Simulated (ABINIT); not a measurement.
Run report: SiP, elastic calculation (part 1 of 3)

SiP (2 atoms in the cell), computed with Kohn-Sham DFT of a periodic cell, PBE with D3(BJ), SG15 NC PBE v1.2, no spin polarisation (ABINIT 10.8.3).

The structure was built on a prototype by a generator; it need not be a known phase.

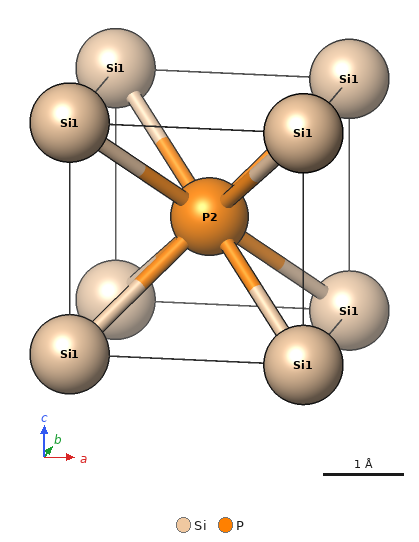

Figure 1. The structure (ball-and-stick view of the cell of the calculation, seen slightly off an axis; atoms are numbered from 1 in the order of the input). Near neighbours in the crystal (not all of them lie inside the picture): Si has 8 P at 2.60 Å; P has 8 Si at 2.60 Å.

The input:
```
# Datasets
ndtset 2

# Pseudopotentials
pp_dirpath "./"
pseudos "Si_ONCV_PBE-1.2.upf, P_ONCV_PBE-1.2.upf"

# Structure
acell 3*1.0 Angstrom
rprim
     3.0059634700     0.0000000000     0.0000000000
     0.0000000000     3.0059634700     0.0000000000
     0.0000000000     0.0000000000     3.0059634700
ntypat 2
znucl 14 15
natom 2
typat 1 2
chkprim 0
chksymtnons 0
tolsym 1.0e-6
xred
            0.0            0.0            0.0
            1/2            1/2            1/2

# Plane-wave basis
ecut 30.0
ecutsm 0.5

# k points
ngkpt 8 8 8
nshiftk 1
shiftk 0.5 0.5 0.5

# Exchange and correlation
ixc 11
vdw_xc 7

# Bands and occupations
nband 13
occopt 3
tsmear 0.00183747

# SCF cycle
nstep 80
npulayit 2

# Output
prteig 0
prtebands 0
prtwf 0
prtden 0
prtpot 0

# Dataset 1: ground state
kptopt1 1
tolvrs1 1.0e-15
prtwf1 1
tolwfr1 1.0e-14
nbdbuf1 4
nline1 6

# Dataset 2: response at q = 0 to atomic displacements, strain
rfphon2 1
rfstrs2 3
rfatpol2 1 2
rfdir2 1 1 1
getwfk2 1
kptopt2 2
nqpt2 1
qpt2 0.0 0.0 0.0
tolvrs2 1.0e-11
```

File mrgddb.in:
```
merged_DDB
SiP
2
runo_DS1_DDB
runo_DS2_DDB
```

File anaddb.abi:
```
ddb_filepath "merged_DDB"
output_file "anaddb.abo"
outdata_prefix "ana"
asr 1
chneut 0
dipdip 0
dieflag 0
enunit 0
elaflag 3
instrflag 1
eivec 1
nph1l 1
qph1l 0.0 0.0 0.0 1.0
```

Machine: 1 thread of Arm Neoverse V2, 24 GiB of memory available, shared host.

Launched with:
```bash
abinit run.abi > log 2>&1
mrgddb < mrgddb.in > mrgddb.log 2>&1
anaddb anaddb.abi > anaddb.log 2>&1
```

Log:
```
.Version 10.8.3 of ABINIT
 DATASET    1 : space group Pm -3 m (#221); Bravais cP (primitive cubic)
================================================================================
 Values of the parameters that define the memory need for DATASET  1.
     intxc =       0    ionmov =       0      iscf =       7    lmnmax =       4
     lnmax =       4     mgfft =      30  mpssoang =       2    mqgrid =    3001
     natom =       2  nloc_mem =       1    nspden =       1   nspinor =       1
    nsppol =       1      nsym =      48    n1xccc =       0    ntypat =       2
    occopt =       3   xclevel =       2
       mpw =        1450          nfft =       27000          nkpt =          20
================================================================================
================================================================================

 DATASET    2 : space group Pm -3 m (#221); Bravais cP (primitive cubic)
================================================================================
 Values of the parameters that define the memory need for DATASET  2 (RF).
     intxc =       0      iscf =       7    lmnmax =       4     lnmax =       4
     mgfft =      30  mpssoang =       2    mqgrid =    3001     natom =       2
  nloc_mem =       1    nspden =       1   nspinor =       1    nsppol =       1
      nsym =      48    n1xccc =       0    ntypat =       2    occopt =       3
   xclevel =       2
      nfft =       27000          nkpt =         256
================================================================================
================================================================================

--------------------------------------------------------------------------------
------------- Echo of variables that govern the present computation ------------
--------------------------------------------------------------------------------
 -outvars: echo values of preprocessed input variables --------
            acell      1.8897261259E+00  1.8897261259E+00  1.8897261259E+00 Bohr
              amu      2.80855000E+01  3.09737620E+01
          chkprim           0
      chksymtnons           0
             ecut      3.00000000E+01 Hartree
           ecutsm      5.00000000E-01 Hartree
           getwfk1          0
           getwfk2          1
              ixc          11
           jdtset        1    2
                       outvar_i_n : Printing only first  50 k-points.
           kptopt1          1
           kptopt2          2
         kptrlatt        8    0    0      0    8    0      0    0    8
          kptrlen      4.54435816E+01
            natom           2
            nband1         13
            nband2         13
           nbdbuf1          4
           nbdbuf2          2
           ndtset           2
            ngfft          30      30      30
             nkpt1         20
             nkpt2        256
            nline1          6
            nline2          4
         npulayit           2
             nqpt1          0
             nqpt2          1
            nstep          80
             nsym          48
           ntypat           2
                       prtocc : prtvol=0, do not print more k-points.
           occopt           3
        optdriver1          0
        optdriver2          1
           prtden           0
        prtebands           0
           prteig           0
            prtwf1          1
            prtwf2          0
           rfphon1          0
           rfphon2          1
           rfstrs1          0
           rfstrs2          3
            rprim      3.0059634700E+00  0.0000000000E+00  0.0000000000E+00
                       0.0000000000E+00  3.0059634700E+00  0.0000000000E+00
                       0.0000000000E+00  0.0000000000E+00  3.0059634700E+00
           shiftk      5.00000000E-01  5.00000000E-01  5.00000000E-01
          spgroup         221
           tolsym      1.00000000E-06
           tolvrs1     1.00000000E-15
           tolvrs2     1.00000000E-11
           tolwfr1     1.00000000E-14
           tolwfr2     0.00000000E+00
           tsmear      1.83747000E-03 Hartree
            typat      1  2
           vdw_xc           7
                       outvars : Printing only first  50 k-points.
           xangst      0.0000000000E+00  0.0000000000E+00  0.0000000000E+00
                       1.5029817350E+00  1.5029817350E+00  1.5029817350E+00
            xcart      0.0000000000E+00  0.0000000000E+00  0.0000000000E+00
                       2.8402238514E+00  2.8402238514E+00  2.8402238514E+00
             xred      0.0000000000E+00  0.0000000000E+00  0.0000000000E+00
                       5.0000000000E-01  5.0000000000E-01  5.0000000000E-01
            znucl       14.00000   15.00000

================================================================================

 chkinp: Checking input parameters for consistency, jdtset=   1.

 chkinp: Checking input parameters for consistency, jdtset=   2.

================================================================================
== DATASET  1 ==================================================================

--- !DatasetInfo
iteration_state: {dtset: 1, }
dimensions: {natom: 2, nkpt: 20, mband: 13, nsppol: 1, nspinor: 1, nspden: 1, mpw: 1450, }
cutoff_energies: {ecut:  30.0, pawecutdg:  -1.0, }
electrons: {nelect:   9.00000000E+00, charge:   0.00000000E+00, occopt:   3.00000000E+00, tsmear:   1.83747000E-03, }
meta: {optdriver: 0, ionmov: 0, optcell: 0, iscf: 7, paral_kgb: 0, }
...

 Exchange-correlation functional for the present dataset will be:
  GGA: Perdew-Burke-Ernzerhof functional - ixc=11
  J.P.Perdew, K.Burke, M.Ernzerhof, PRL 77, 3865 (1996)

 Real(R)+Recip(G) space primitive vectors, cartesian coordinates (Bohr,Bohr^-1):
 R(1)=  5.6804477  0.0000000  0.0000000  G(1)=  0.1760425  0.0000000  0.0000000
 R(2)=  0.0000000  5.6804477  0.0000000  G(2)=  0.0000000  0.1760425  0.0000000
 R(3)=  0.0000000  0.0000000  5.6804477  G(3)=  0.0000000  0.0000000  0.1760425
 Unit cell volume ucvol=  1.8329377E+02 bohr^3
 Angles (23,13,12)=  9.00000000E+01  9.00000000E+01  9.00000000E+01 degrees

 getcut: wavevector=  0.0000  0.0000  0.0000  ngfft=  30  30  30
         ecut(hartree)=     30.000   => boxcut(ratio)=   2.14197

--- Pseudopotential description ------------------------------------------------
- pspini: atom type   1  psp file is ./Si_ONCV_PBE-1.2.upf
  14.00000   4.00000  150415                  znucl, zion, pspdat
12 -101130 1 -1 602                           pspcod,pspxc,lmax,lloc,mmax
     nproj     2     2

- pspini: atom type   2  psp file is ./P_ONCV_PBE-1.2.upf
  15.00000   5.00000  150415                  znucl, zion, pspdat
12 -101130 1 -1 602                           pspcod,pspxc,lmax,lloc,mmax
     nproj     2     2

  -6.30994171E+01                                ecore*ucvol(ha*bohr**3)
--------------------------------------------------------------------------------

================================================================================

--- !BeginCycle
iteration_state: {dtset: 1, }
solver: {iscf: 7, nstep: 80, nline: 6, wfoptalg: 0, }
tolerances: {tolwfr: 1.00E-14, tolvrs: 1.00E-15, }
...

     iter   Etot(hartree)      deltaE(h)  residm     vres2
 ETOT  1  -10.528742253064    -1.053E+01 8.718E-03 3.072E+00
 ETOT  2  -10.536092851474    -7.351E-03 1.156E-07 1.339E-01
 ETOT  3  -10.536121729215    -2.888E-05 1.720E-06 1.174E-02
 ETOT  4  -10.536124369869    -2.641E-06 1.015E-07 3.876E-05
 ETOT  5  -10.536124376630    -6.761E-09 2.444E-10 3.203E-07
 ETOT  6  -10.536124376690    -6.052E-11 2.238E-12 1.009E-09
 ETOT  7  -10.536124376690     3.197E-14 9.235E-15 4.231E-11
 ETOT  8  -10.536124376691    -2.132E-13 9.544E-15 1.587E-13
 ETOT  9  -10.536124376690     1.563E-13 9.404E-15 7.560E-15
 ETOT 10  -10.536124376690     9.059E-14 9.413E-15 1.907E-16

 At SCF step   10  max residual=  9.41E-15 < tolwfr=  1.00E-14 AND vres2   =  1.91E-16 < tolvrs=  1.00E-15 =>converged.

 Cartesian components of stress tensor (hartree/bohr^3)
  sigma(1 1)= -1.78894880E-05  sigma(3 2)=  0.00000000E+00
  sigma(2 2)= -1.78894880E-05  sigma(3 1)=  0.00000000E+00
  sigma(3 3)= -1.78894880E-05  sigma(2 1)=  0.00000000E+00

--- !ResultsGS
iteration_state: {dtset: 1, }
comment   : Summary of ground state results
lattice_vectors:
- [  5.6804477,   0.0000000,   0.0000000, ]
- [  0.0000000,   5.6804477,   0.0000000, ]
- [  0.0000000,   0.0000000,   5.6804477, ]
lattice_lengths: [   5.68045,    5.68045,    5.68045, ]
lattice_angles: [ 90.000,  90.000,  90.000, ] # degrees, (23, 13, 12)
lattice_volume:   1.8329377E+02
convergence: {deltae:  9.059E-14, res2:  1.907E-16, residm:  9.413E-15, diffor: null, }
etotal    :  -1.05361244E+01
entropy   :   0.00000000E+00
fermie    :   4.67401079E-01
cartesian_stress_tensor: # hartree/bohr^3
- [ -1.78894880E-05,   0.00000000E+00,   0.00000000E+00, ]
- [  0.00000000E+00,  -1.78894880E-05,   0.00000000E+00, ]
- [  0.00000000E+00,   0.00000000E+00,  -1.78894880E-05, ]
pressure_GPa:   5.2633E-01
xred      :
- [  0.0000E+00,   0.0000E+00,   0.0000E+00, Si]
- [  5.0000E-01,   5.0000E-01,   5.0000E-01,  P]
cartesian_forces: # hartree/bohr
- [ -0.00000000E+00,  -0.00000000E+00,  -0.00000000E+00, ]
- [ -0.00000000E+00,  -0.00000000E+00,  -0.00000000E+00, ]
force_length_stats: {min:   0.00000000E+00, max:   0.00000000E+00, mean:   0.00000000E+00, }
...

 Integrated electronic density in atomic spheres:
 ------------------------------------------------
 Atom  Sphere_radius  Integrated_density
    1        2.00000          1.68297274
    2        2.00000          2.72209385
================================================================================

 ----iterations are completed or convergence reached----

 Mean square residual over all n,k,spin=   50.027E-16; max=  94.127E-16
 reduced coordinates (array xred) for    2 atoms
       0.000000000000      0.000000000000      0.000000000000
       0.500000000000      0.500000000000      0.500000000000
 rms dE/dt=  0.0000E+00; max dE/dt=  0.0000E+00; dE/dt below (all hartree)
    1       0.000000000000      0.000000000000      0.000000000000
    2       0.000000000000      0.000000000000      0.000000000000

 cartesian coordinates (angstrom) at end:
    1      0.00000000000000     0.00000000000000     0.00000000000000
    2      1.50298173500000     1.50298173500000     1.50298173500000

 cartesian forces (hartree/bohr) at end:
    1     -0.00000000000000    -0.00000000000000    -0.00000000000000
    2     -0.00000000000000    -0.00000000000000    -0.00000000000000
 frms,max,avg= 0.0000000E+00 0.0000000E+00   0.000E+00  0.000E+00  0.000E+00 h/b

 cartesian forces (eV/Angstrom) at end:
    1     -0.00000000000000    -0.00000000000000    -0.00000000000000
    2     -0.00000000000000    -0.00000000000000    -0.00000000000000
 frms,max,avg= 0.0000000E+00 0.0000000E+00   0.000E+00  0.000E+00  0.000E+00 e/A
 length scales=  1.889726125908  1.889726125908  1.889726125908 bohr
              =  1.000000000000  1.000000000000  1.000000000000 angstroms
 Fermi (or HOMO) energy (hartree) =   0.46740   Average Vxc (hartree)=  -0.40830
 Eigenvalues (hartree) for nkpt=  20  k points:
 kpt#   1, nband= 13, wtk=  0.01563, kpt=  0.0625  0.0625  0.0625 (reduced coord)
  -0.11068    0.35947    0.38516    0.38516    0.49552    0.58528    0.58528    0.78517
   0.81934    0.81934    0.92894    0.92894    0.98263
      occupation numbers for kpt#   1
   2.00000    2.00000    2.00000    2.00000    0.00000    0.00000    0.00000    0.00000
   0.00000    0.00000    0.00000    0.00000    0.00000
 prteigrs : prtvol=0 or 1, do not print more k-points.
```

Time and hardware: the PBE+D3(BJ) elastic-constant run behind this (2 atoms in its input) took 2.2 min of wall time on one thread of Arm Neoverse V2. The machine was shared with other jobs, which can slow a run.
